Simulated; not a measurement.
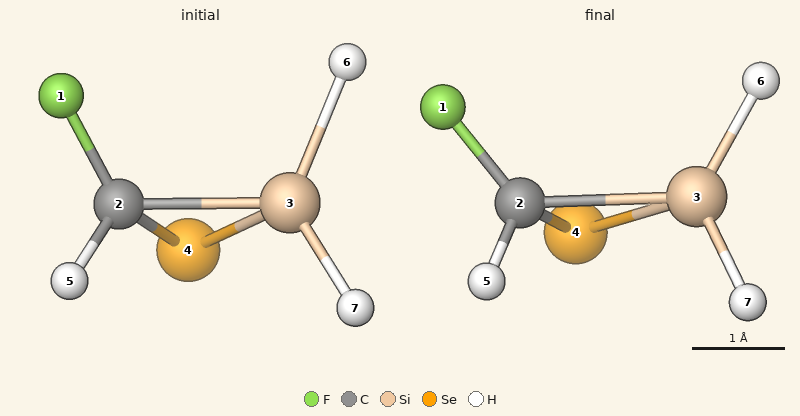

The structure of CH₃FSeSi (charge +1, multiplicity 2) before (left) and after (right) a relaxation, at one scale.

The picture is a ball-and-stick view, seen face on.

Level of theory: UKS wB97X/def2-SVP.

The input:
```yaml
crystal:
  periodic: [false, false, false]
  atoms:
    - {symbol: F, position_ang: [-1.638061, -0.776273, 0.818019]}
    - {symbol: C, position_ang: [-0.714804, -0.696374, -0.220204]}
    - {symbol: Si, position_ang: [0.655558, 0.575116, 0.025091]}
    - {symbol: Se, position_ang: [-0.628208, 0.381084, -1.594548]}
    - {symbol: H, position_ang: [-0.271392, -1.862768, -0.305232]}
    - {symbol: H, position_ang: [0.221305, 1.777848, 1.098555]}
    - {symbol: H, position_ang: [2.098819, 0.216360, -0.260188]}
basis:
  gaussian: {orbitals: def2-SVP}
total_charge: 1
magnetization: {spin_polarized: true, initial_magnetization: 1}
hamiltonian: {xc: {name: wB97X}}
scf: {lower_state_search: full}
relax: {f_tol: 0.0001, max_steps: 3}
output: {forces: true}
```

Launched with:
```bash
dft run in.yaml --threads 2 --pin off --events-out ev --progress --plain --max-ram 4352MiB
```

**Summarise the run.**

The relaxation stopped without meeting its thresholds, so the last structure isn't shown to be converged. The input was poor on purpose: steps. Se4 moves most after the best rigid fit: 0.27 Å. By element the largest moves are Se 0.27 Å, H 0.27 Å, F 0.26 Å, C 0.14 Å, Si 0.13 Å. Some distances before and after: Si3–Se4 2.076 → 2.335 Å, Si3–H6 1.670 → 1.470 Å, C2–H5 1.251 → 1.099 Å, C2–Se4 1.748 → 1.893 Å. Among the angles between lasting bonds that change: F1–C2–Se4 130.9° → 113.8°, F1–C2–Si3 115.1° → 126.3°, C2–Si3–H7 120.6° → 112.4°. The energy falls by 178.6 kJ/mol in 2 geometry steps. Largest force component: 7.1 eV/Å at the start, 1.7 eV/Å at the end. The run took 35 s on 2 threads of AMD EPYC 7B13 (shared host).
